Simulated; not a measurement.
# Where Si sits on Cu(100)

Si atoms on one face of a Cu(100) slab of four planes, one for every nine atoms of the outermost plane. The atoms were relaxed with PBE. Deeper planes are drawn paler.

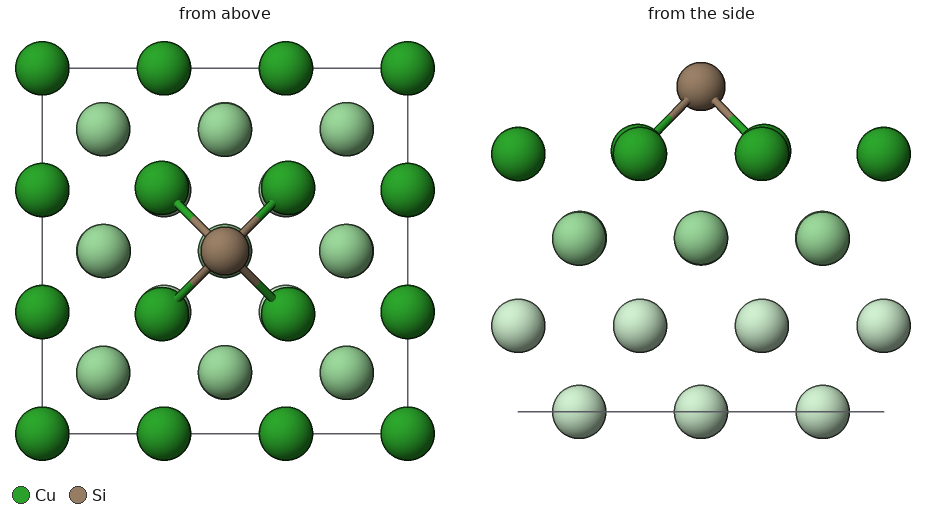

Each Si sits in a hollow between four atoms, 1.39 Å above the outermost plane of Cu, with Si–Cu distances of 2.31 Å. Whether another site would be lower in energy isn't told by this run.

Cost of the run (relaxation of atoms, PBE, Cu36Si, 37 atoms, k-mesh 4×4×1, cutoff 420 eV): 16 min of wall time on 4 threads of Intel Xeon Platinum 8259CL at 2.50GHz (Skylake/Cascade Lake), shared host.
